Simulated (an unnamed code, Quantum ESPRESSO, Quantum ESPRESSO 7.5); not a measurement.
# STM maps of 2H-CrOSe, 1 layer

Wanted: constant-height and constant-current maps of 2H-CrOSe, 1 layer.

Main program and level: Quantum ESPRESSO 7.5; plane-wave DFT, PBE, GBRV ultrasoft pseudopotentials (geometry and cross-check by the unnamed code with PAW datasets; geometry under PBE).

## 1. The structure

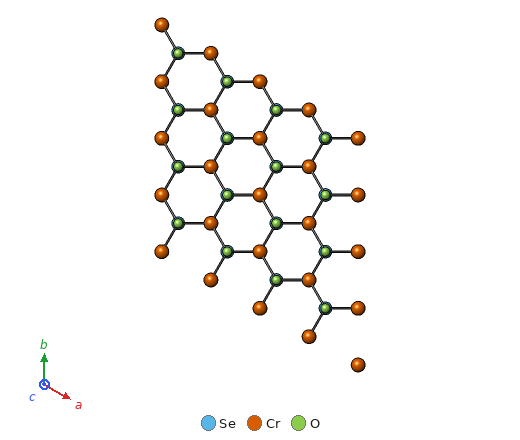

Start, viewed from above; selenium blue, chromium orange, oxygen green. 4×4×1 cells are drawn. Bonds to atoms that aren't drawn are left out. Some periodic images of atoms are drawn too.

The cell holds 3 atoms: 1 Se, 1 Cr and 1 O. Cell: a = 2.927 Å, b = 2.927 Å, c = 18.737 Å, α = 90.0°, β = 90.0°, γ = 120.0°. It derives from CrOSe. Vacuum lies along c.

This sheet is a model structure: its symmetry is held, and its stability is not tested here.

This run has no spin polarisation, although Cr can carry a moment. A spin-polarised state was not tried and may lie lower.

## 2. Geometry from the unnamed code

The geometry comes first, from a plane-wave PAW code, so that the later runs on this slab share one structure.

Contents of input.yaml:

```yaml
crystal:
  lattice:
    - [2.926782, 0.0, 0.0]
    - [-1.463391, 2.5346675633, 0.0]
    - [0.0, 0.0, 18.7374756374]
  atoms:
    - { symbol: Se, position: [0.3333333333, 0.6666666667, 0.426951856] }
    - { symbol: Cr, position: [0.0, 0.0, 0.5231714098] }
    - { symbol: O, position: [0.3333333333, 0.6666666667, 0.573048144] }
kpoints:
  mp_grid: { grid: [12, 12, 1] }
hamiltonian:
  xc: pbe
scf:
  occupations: { method: fermi_dirac, width: 0.05 }
  convergence: { dr2_threshold: 1.0e-08 }
relax:
  f_tol: 0.02
output:
  write_potential: true
  write_density: true
  volumetric_format: npy
```

Command:

```
> dft run input.yaml --threads 2 --pin off --max-ram 4096MiB --backend cpu --events-out ev --progress --plain --runs-dir out
```

Numbers of over 12 decimals in the logs are rounded to 6 here.

What it wrote:

```text
Engine: dft, aarch64-unknown-linux-gnu
Pseudopotentials: kind: paw
Pseudopotential: Se, paw, valence charge 16, recommended cutoff 420 eV (normal), Se.paw
Pseudopotential: Cr, paw, valence charge 14, recommended cutoff 420 eV (normal), Cr.paw
Pseudopotential: O, paw, valence charge 6, recommended cutoff 420 eV (normal), O.paw
Functional definition: PBE
  parameter kappa = 0.804
  parameter beta = 0.066725
  exchange = pbe_x(kappa = kappa, mu = beta*pi^2/3)
  correlation = pbe_c(beta = beta)
Crystal: 3 atoms, lattice volume = 139.002 Å³
Basis set: ecut = 420 eV, 2703 PW (Γ), exchange–correlation on 40×40×256 points (8 copies of the dense FFT grid, shifted against one another)
Bands: 22, of which v1, the nominal top of the filled ones, is band 18 counted from 1 (17 counted from 0)
Symmetry: 6 space group operations
Space group: P3m1 (ITA 156), of the structure as read, at distance tolerance 5.2e-5 Å
k-points: 19 of 144 (time reversal used)
Non-local potential: Se, projectors of the file, l = 0: 2, l = 1: 2, l = 2: 3, l = 3: 1
Non-local potential: Cr, projectors of the file, l = 0: 3, l = 1: 2, l = 2: 3, l = 3: 1
Non-local potential: O, projectors of the file, l = 0: 2, l = 1: 2, l = 2: 1
PAW form: soft (Blöchl's): semilocal exchange-correlation on the pseudo side does not see the compensation charge
PAW one-centre angular grid: Se, 590 points (default); XC on 64 Gauss nodes
PAW one-centre angular grid: Cr, 590 points (default); XC on 64 Gauss nodes
PAW one-centre angular grid: O, 110 points (default); XC on 64 Gauss nodes
Initial density: superposition of atomic densities (neutral atoms: chi_scale 0, normalization atom), corrected by the library's trained network
Initial wavefunctions: pseudopotential atomic-orbital guess
Functional: x = pbe(κ = 0.804, μ = 0.219515), c = pbe(β = 0.066725)
SCF iter   1: F=—  HF=-9414.474914 eV  |F-HF|=—  |Δ(HF+E_count)|=         —  Δρ=6.62e-3  dr2=2.51e-2  ethr=1.77e-3  ⟨swp⟩=8.8  Hψ=2282  notcnv=0
preconditioner: auto → LDOS  [metal: Δε(μ)=0.060 eV  Ē_g=8.138 eV  σ=0.050 eV  W_gap=0.28  n_scr=12 (ndim 8)  ℏωp=13.4 eV  f_vac=0.687  D(μ)=2.27/eV (n_scr^D=10)  β→1.0]
SCF iter   2: F=—  HF=-9414.475369 eV  |F-HF|=—  |Δ(HF+E_count)|=   4.55e-4  Δρ=4.69e-3  dr2=1.73e-2  ethr=6.97e-5  ⟨swp⟩=2.7  Hψ=1037  notcnv=0
SCF iter   3: F=—  HF=-9414.468255 eV  |F-HF|=—  |Δ(HF+E_count)|=   7.11e-3  Δρ=9.27e-4  dr2=1.28e-3  ethr=4.81e-5  ⟨swp⟩=2.0  Hψ=710  notcnv=0
SCF iter   4: F=—  HF=-9414.467996 eV  |F-HF|=—  |Δ(HF+E_count)|=   2.59e-4  Δρ=3.07e-4  dr2=1.19e-4  ethr=3.55e-6  ⟨swp⟩=3.1  Hψ=746  notcnv=0
SCF iter   5: F=—  HF=-9414.468000 eV  |F-HF|=—  |Δ(HF+E_count)|=   4.07e-6  Δρ=1.09e-4  dr2=2.50e-5  ethr=3.30e-7  ⟨swp⟩=2.2  Hψ=608  notcnv=0
SCF iter   6: F=—  HF=-9414.468038 eV  |F-HF|=—  |Δ(HF+E_count)|=   3.77e-5  Δρ=3.20e-5  dr2=9.52e-7  ethr=6.95e-8  ⟨swp⟩=2.0  Hψ=524  notcnv=0
SCF iter   7: F=—  HF=-9414.468041 eV  |F-HF|=—  |Δ(HF+E_count)|=   3.30e-6  Δρ=1.01e-5  dr2=1.28e-7  ethr=2.64e-9  ⟨swp⟩=2.1  Hψ=595  notcnv=0
SCF iter   8: F=-9414.468042 eV  HF=-9414.468042 eV  |F-HF|=1.63e-8  |Δ(HF+E_count)|=   6.43e-7  Δρ=1.83e-6  dr2=5.21e-9  ethr=2.78e-11  ⟨swp⟩=7.7  Hψ=3147  notcnv=0
SCF 1 converged in 8 iterations: F = -9414.468042 eV  dr2 = 5.21e-9
  greatest PAW one-centre occupation: 1.000 electrons in one spin orbital (limit 2), on the Cr atom at site 1 (counted from 0), in its partial waves of l = 0
relax step   1: F+E_penalty+E_count = -9414.46804159 eV  Δ(F+E_penalty+E_count) = +0.000e0 eV  max|allowed force component| = 7.205e-1 eV/Å  Δτ_max = 0.0000 Å  (8 SCF iters, accepted)
Initial density: handed on by an earlier stage of this run
Initial wavefunctions: those handed on with the density
iter 1 solved again at ethr=1.09e-5 eV; its pass at ethr=3.10e-3 eV (dr2=3.91e-3 eV) is discarded
SCF iter   1: F=—  HF=-9414.485362 eV  |F-HF|=—  |Δ(HF+E_count)|=         —  Δρ=1.52e-3  dr2=3.83e-3  ethr=1.09e-5  ⟨swp⟩=2.0  Hψ=1498  notcnv=0
preconditioner: auto → LDOS  [metal: Δε(μ)=0.014 eV  Ē_g=8.135 eV  σ=0.050 eV  W_gap=0.07  n_scr=12 (ndim 8)  ℏωp=13.4 eV  f_vac=0.691  D(μ)=2.00/eV (n_scr^D=8)  β→1.0]
SCF iter   2: F=—  HF=-9414.485134 eV  |F-HF|=—  |Δ(HF+E_count)|=   2.28e-4  Δρ=8.52e-4  dr2=1.76e-3  ethr=1.06e-5  ⟨swp⟩=2.0  Hψ=834  notcnv=0
SCF iter   3: F=—  HF=-9414.484832 eV  |F-HF|=—  |Δ(HF+E_count)|=   3.02e-4  Δρ=1.83e-4  dr2=4.70e-5  ethr=4.89e-6  ⟨swp⟩=2.3  Hψ=647  notcnv=0
SCF iter   4: F=—  HF=-9414.484844 eV  |F-HF|=—  |Δ(HF+E_count)|=   1.17e-5  Δρ=1.30e-4  dr2=3.31e-5  ethr=1.30e-7  ⟨swp⟩=3.0  Hψ=776  notcnv=0
SCF iter   5: F=—  HF=-9414.484838 eV  |F-HF|=—  |Δ(HF+E_count)|=   5.63e-6  Δρ=2.08e-5  dr2=4.11e-7  ethr=9.18e-8  ⟨swp⟩=2.0  Hψ=465  notcnv=0
SCF iter   6: F=—  HF=-9414.484838 eV  |F-HF|=—  |Δ(HF+E_count)|=   3.13e-7  Δρ=7.59e-6  dr2=1.73e-7  ethr=1.14e-9  ⟨swp⟩=3.0  Hψ=881  notcnv=0
SCF iter   7: F=-9414.484838 eV  HF=-9414.484838 eV  |F-HF|=8.25e-8  |Δ(HF+E_count)|=   4.48e-8  Δρ=2.43e-6  dr2=4.96e-9  ethr=2.78e-11  ⟨swp⟩=9.2  Hψ=3114  notcnv=0
SCF 2 converged in 7 iterations: F = -9414.484838 eV  dr2 = 4.96e-9
relax step   2: F+E_penalty+E_count = -9414.48483808 eV  Δ(F+E_penalty+E_count) = -1.680e-2 eV  max|allowed force component| = 5.000e-1 eV/Å  Δτ_max = 0.0245 Å  (7 SCF iters, accepted)
SCF iter   1: F=—  HF=-9414.497972 eV  |F-HF|=—  |Δ(HF+E_count)|=         —  Δρ=3.90e-3  dr2=2.12e-2  ethr=2.21e-4  ⟨swp⟩=4.3  Hψ=1294  notcnv=0
preconditioner: auto → LDOS  [metal: Δε(μ)=0.067 eV  Ē_g=8.078 eV  σ=0.050 eV  W_gap=0.32  n_scr=12 (ndim 8)  ℏωp=13.4 eV  f_vac=0.692  D(μ)=1.38/eV (n_scr^D=8)  β→1.0]
SCF iter   2: F=—  HF=-9414.494806 eV  |F-HF|=—  |Δ(HF+E_count)|=   3.17e-3  Δρ=3.13e-3  dr2=1.09e-2  ethr=5.89e-5  ⟨swp⟩=2.8  Hψ=920  notcnv=0
SCF iter   3: F=—  HF=-9414.492106 eV  |F-HF|=—  |Δ(HF+E_count)|=   2.70e-3  Δρ=1.19e-3  dr2=2.52e-3  ethr=3.04e-5  ⟨swp⟩=2.0  Hψ=720  notcnv=0
SCF iter   4: F=—  HF=-9414.491859 eV  |F-HF|=—  |Δ(HF+E_count)|=   2.47e-4  Δρ=1.74e-4  dr2=1.39e-4  ethr=7.00e-6  ⟨swp⟩=2.1  Hψ=487  notcnv=0
SCF iter   5: F=—  HF=-9414.491856 eV  |F-HF|=—  |Δ(HF+E_count)|=   2.34e-6  Δρ=8.13e-5  dr2=9.25e-6  ethr=3.86e-7  ⟨swp⟩=2.0  Hψ=583  notcnv=0
SCF iter   6: F=—  HF=-9414.491875 eV  |F-HF|=—  |Δ(HF+E_count)|=   1.89e-5  Δρ=2.37e-5  dr2=3.30e-7  ethr=2.57e-8  ⟨swp⟩=2.1  Hψ=570  notcnv=0
SCF iter   7: F=—  HF=-9414.491880 eV  |F-HF|=—  |Δ(HF+E_count)|=   4.22e-6  Δρ=6.79e-6  dr2=7.62e-8  ethr=9.17e-10  ⟨swp⟩=2.9  Hψ=813  notcnv=0
SCF iter   8: F=-9414.491880 eV  HF=-9414.491880 eV  |F-HF|=4.10e-8  |Δ(HF+E_count)|=   5.02e-7  Δρ=1.82e-6  dr2=4.92e-9  ethr=2.78e-11  ⟨swp⟩=7.9  Hψ=3072  notcnv=0
SCF 3 converged in 8 iterations: F = -9414.491880 eV  dr2 = 4.92e-9
relax step   3: F+E_penalty+E_count = -9414.49188013 eV  Δ(F+E_penalty+E_count) = -7.042e-3 eV  max|allowed force component| = 2.821e-1 eV/Å  Δτ_max = 0.0356 Å  (8 SCF iters, accepted)
[...]
relax step   4: F+E_penalty+E_count = -9414.49453115 eV  Δ(F+E_penalty+E_count) = -2.651e-3 eV  max|allowed force component| = 2.596e-2 eV/Å  Δτ_max = 0.0128 Å  (7 SCF iters, accepted)
SCF iter   1: F=—  HF=-9414.494562 eV  |F-HF|=—  |Δ(HF+E_count)|=         —  Δρ=1.20e-4  dr2=1.77e-5  ethr=5.05e-7  ⟨swp⟩=2.1  Hψ=896  notcnv=0
preconditioner: auto → LDOS  [metal: Δε(μ)=0.084 eV  Ē_g=8.081 eV  σ=0.050 eV  W_gap=0.39  n_scr=12 (ndim 8)  ℏωp=13.4 eV  f_vac=0.691  D(μ)=1.48/eV (n_scr^D=8)  β→1.0]
SCF iter   2: F=—  HF=-9414.494552 eV  |F-HF|=—  |Δ(HF+E_count)|=   1.07e-5  Δρ=9.55e-5  dr2=1.01e-5  ethr=4.90e-8  ⟨swp⟩=3.1  Hψ=959  notcnv=0
SCF iter   3: F=—  HF=-9414.494554 eV  |F-HF|=—  |Δ(HF+E_count)|=   2.54e-6  Δρ=2.75e-5  dr2=1.36e-6  ethr=2.81e-8  ⟨swp⟩=2.0  Hψ=645  notcnv=0
SCF iter   4: F=—  HF=-9414.494553 eV  |F-HF|=—  |Δ(HF+E_count)|=   1.27e-6  Δρ=5.42e-6  dr2=7.61e-8  ethr=3.79e-9  ⟨swp⟩=2.2  Hψ=502  notcnv=0
SCF iter   5: F=-9414.494553 eV  HF=-9414.494553 eV  |F-HF|=4.49e-8  |Δ(HF+E_count)|=   8.42e-8  Δρ=2.45e-6  dr2=7.94e-9  ethr=2.78e-11  ⟨swp⟩=8.0  Hψ=2995  notcnv=0
SCF 5 converged in 5 iterations: F = -9414.494553 eV  dr2 = 7.94e-9
relax step   5: F+E_penalty+E_count = -9414.49455298 eV  Δ(F+E_penalty+E_count) = -2.183e-5 eV  max|allowed force component| = 1.016e-3 eV/Å  Δτ_max = 0.0011 Å  (5 SCF iters, accepted)
NSCF: frozen V_eff on 19 k-points
the band table was solved once a step of the walk had ended and its energy, with any forces and stress, was formed, with the checks that follow a solve (2273 applications of the Hamiltonian). They found nothing against the state; the energy, forces and stress were not computed again (output.eigenvalues in the input reference)
WARN: The input density's exchange-correlation potential varies sharply where the density is thin. Do not read a vacuum level from v_tot or v_xc, or from such a field of the output density. On a cell that repeats whose density bears no net charge and no dipole along the vacuum's axis use v_es (v_loc + v_h of the components); under efield.dipole_correction with no amplitude use v_es + v_field, which holds any external [...]
SCF converged after 5 iterations
Free energy (F): -9414.494553 eV
Harris-Foulkes:  -9414.494553 eV  (|F-HF|=4.49e-8)
Internal energy: -9414.482146 eV  (E = F + TS)
E sigma→0 (E₀):  -9414.488350 eV
Entropy (-TS):   -0.012407 eV (-4.136 meV/atom)
Fermi energy:    0.017965 eV
--- Per-component energies (eV) ---
  E_band       = -1017.432623
  E_kinetic    = 635.838273
  E_local      = -34310.813216  (includes V_loc(G=0)·N_el)
  E_nonlocal   = -469.597552
  E_hartree    = 16775.804858
  E_xc         = -317.944544
  E_vxc        = -370.884799  (∫ρ·V_xc dr)
  E_paw        = -3262.702378  (= ΣΔE_a)
  E_vpaw       = -53.582561  (= ΣTr[D̂ρ^β])
  E_aug_tail   = 0.002300  (compensation charges beyond the density's cutoff)
  E_ewald      = 11534.930112
  E_smearing   = -0.012407  (= −TS)
  E_closure    = 0.000000  (closes the sum)
  Σ components = -9414.494553   (vs F -9414.494553, Δ=0.00e0)
--- Forces (eV/Å), atoms counted from 1 ---
  atom   1  Se    -0.00000000    -0.00000000    -0.00017557
  atom   2  Cr     0.00000000     0.00000000     0.00102521
  atom   3  O     -0.00000000    -0.00000000    -0.00082117
  max |Σ_I F_I| component: 2.85e-5 eV/Å
--- Band table (eV; the first three rows and the last of 19) ---
  k-point 0: bands = [... 14 lower, -3.9048, -1.3722, -1.3722, 0.2400, 1.5862, 1.5862, 3.0176, 3.0176]
  k-point 1: bands = [... 14 lower, -3.7675, -1.5739, -1.4471, 0.1333, 1.5191, 1.6113, 2.3166, 2.8564]
  k-point 2: bands = [... 14 lower, -3.4997, -2.3238, -1.6067, -0.2226, 1.0395, 1.5649, 1.6393, 2.5735]
  k-point 18: bands = [... 14 lower, -4.7944, -4.3634, -2.5258, -1.1443, -0.0340, 1.0815, 1.4934, 2.1368]
--- Relaxed structure (5 steps of the walk, 5 accepted, 0 SCFs on fresh bases) ---
  F+E_penalty+E_count = -9414.49455298 eV   max|allowed force component| = 1.016e-3 eV/Å
  atoms:
    - { symbol: Se, position: [0.333333, 0.666667, 0.428758] }
    - { symbol: Cr, position: [0, -3.700743415524895e-17, 0.520982] }
    - { symbol: O, position: [0.333333, 0.666667, 0.573432] }
```

Run time: 12 s. Hardware: 2 threads of Arm Neoverse V2, shared host; peak memory 0.4 GiB; 24 s of CPU time.

Relaxation path:

```csv
step,energy less that of the first step (eV),largest force component (eV/Å)
1,0.0000,0.7205
2,-0.0168,0.5000
3,-0.0238,0.2821
4,-0.0265,0.0260
5,-0.0265,0.0010
```

Forces are held to the 6 operations that the run works with; a distortion that breaks them can't arise in this run.

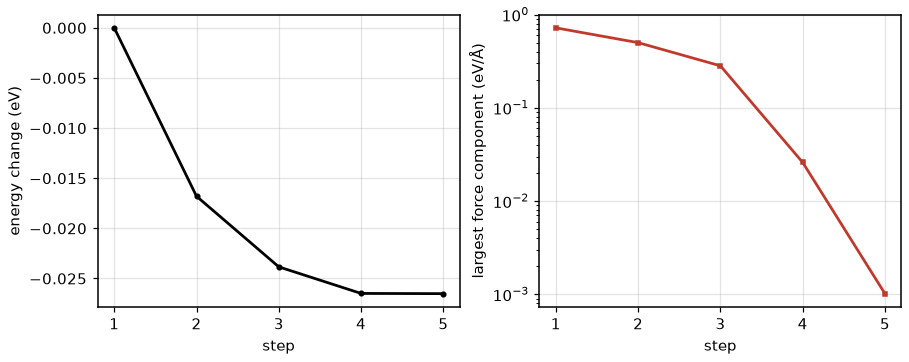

Energy and largest force along the relaxation.

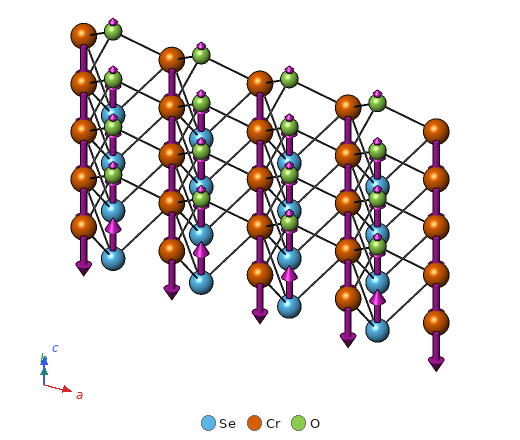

Displacements in the relaxation, exaggerated; the longest in the cell stands for 0.04 Å. Bonds to atoms that aren't drawn are left out. 4×4×1 cells are drawn. Some periodic images of atoms are drawn too.

The atoms that moved most (Å):

```csv
atom,dx,dy,dz,length
Cr2,0.000,0.000,-0.041,0.041
Se1,0.000,0.000,0.034,0.034
O3,0.000,0.000,0.007,0.007
```

The relaxed structure:

```xyz
3
Lattice="2.9268 0.0000 0.0000 -1.4634 2.5347 0.0000 0.0000 0.0000 18.7375" Properties=species:S:1:pos:R:3
Se    0.0000    1.6898    8.0338
Cr    0.0000    0.0000    9.7619
O     0.0000    1.6898   10.7447
```

The relaxation lowers the energy by 9 meV an atom.

Numbers from this step:

```
free energy             : -9414.4946 eV
energy at zero smearing : -9414.4883 eV
smearing term TS        : 0.01241 eV
Fermi energy            : 0.01796 eV
symmetry operations     : 6
```

(Part 1 of 4 ends here.)

[Logs are printed without paths, hosts, clocks, repeated set-up lines and the standing remarks that a program may print on its own settings, such as how far it seeks lower states.]

[Hosts, paths, dates, database ids (printed as entryN), source tags and the programs' standing remarks are cut or masked in the printed files.]

[Maps of the electrostatic potential energy from the unnamed code leave out the sawtooth potential of an applied field or a dipole correction, so their vacuum need not be flat; planar profiles and work functions include it.]
